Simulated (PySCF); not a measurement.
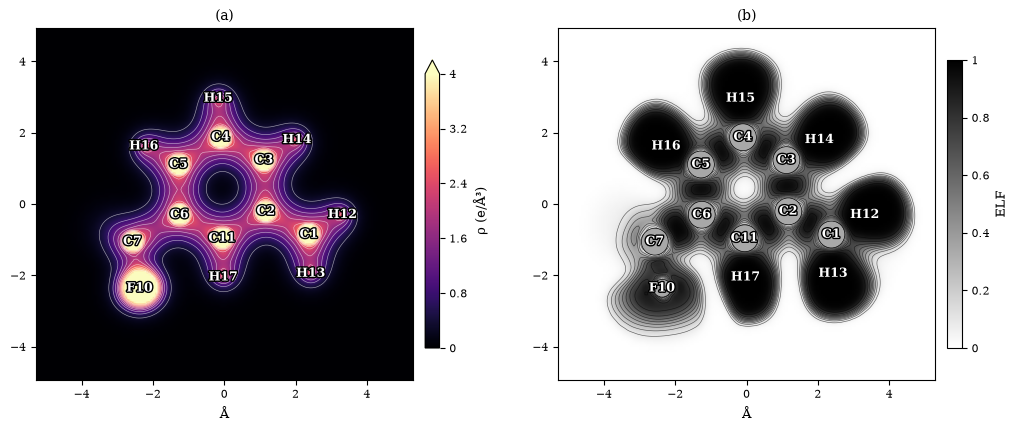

Figure. C₈H₆F₃ (SMILES [CH2+]c1cccc(C(F)(F)F)c1) (charge +1). (a) electron density; (b) ELF on the plane of atoms C7, C6 and C11. Grey discs cover the atomic cores in the ELF map.

Geometry: PBE0-D3(BJ)/def2-SVP.

The calculation used PBE0/pcSseg-1, SCF density, gas phase, non-relativistic in PySCF 2.14.0.

```json
{"atom": "C", "x (Å)": "-2.5584", "y (Å)": "-0.9683", "z (Å)": "-0.1927"}
{"atom": "C", "x (Å)": "-1.4008", "y (Å)": "-0.2478", "z (Å)": "-0.0453"}
{"atom": "C", "x (Å)": "-1.4509", "y (Å)": "1.1513", "z (Å)": "0.2831"}
{"atom": "C", "x (Å)": "-0.2825", "y (Å)": "1.8625", "z (Å)": "0.4368"}
{"atom": "C", "x (Å)": "0.9481", "y (Å)": "1.2069", "z (Å)": "0.2708"}
{"atom": "C", "x (Å)": "1.0265", "y (Å)": "-0.1639", "z (Å)": "-0.0536"}
{"atom": "C", "x (Å)": "2.3937", "y (Å)": "-0.8008", "z (Å)": "-0.2201"}
{"atom": "F", "x (Å)": "3.0206", "y (Å)": "-0.2594", "z (Å)": "-1.2553"}
{"atom": "F", "x (Å)": "3.1220", "y (Å)": "-0.5893", "z (Å)": "0.8683"}
{"atom": "F", "x (Å)": "2.2821", "y (Å)": "-2.1068", "z (Å)": "-0.4177"}
{"atom": "C", "x (Å)": "-0.1264", "y (Å)": "-0.8917", "z (Å)": "-0.2119"}
{"atom": "H", "x (Å)": "-3.5408", "y (Å)": "-0.5007", "z (Å)": "-0.0669"}
{"atom": "H", "x (Å)": "-2.5360", "y (Å)": "-2.0355", "z (Å)": "-0.4394"}
{"atom": "H", "x (Å)": "-2.4228", "y (Å)": "1.6358", "z (Å)": "0.4086"}
{"atom": "H", "x (Å)": "-0.3023", "y (Å)": "2.9248", "z (Å)": "0.6868"}
{"atom": "H", "x (Å)": "1.8765", "y (Å)": "1.7732", "z (Å)": "0.3978"}
{"atom": "H", "x (Å)": "-0.0800", "y (Å)": "-1.9550", "z (Å)": "-0.4600"}
```

> Read the bonding off the picture.

The section cuts through C, F and H sites. C–F (1.33 Å): ρ is about 2.5 e/Å³ halfway; the ELF peaks at about 0.85 between the atoms, as expected for a polar covalent bond. C–C (1.37 Å): the density is about 2.2 e/Å³ at the midpoint; the ELF peaks at about 0.95 between the atoms: a covalent bond. C–H (1.09 Å): the density is about 2.1 e/Å³ at the midpoint; the ELF climbs to about 1 towards the hydrogen, as it does in any bond to H: an ordinary covalent bond to hydrogen. C–C (1.44 Å): ρ is about 1.9 e/Å³ halfway; the ELF peaks at about 0.95 between the atoms (a covalent bond). C–C (1.52 Å): ρ at the midpoint is about 1.8 e/Å³; the ELF peaks at about 1 between the atoms (a shared electron pair). The ELF also peaks beside F10, away from the bonds: lone-pair regions.

Timing: the PBE0/pcSseg-1 NMR shielding run behind this (17 atoms in its input) took 47 s on 2 threads of Intel Xeon, with a peak memory of 1.8 GiB. The host was shared with other jobs, which can slow a run.
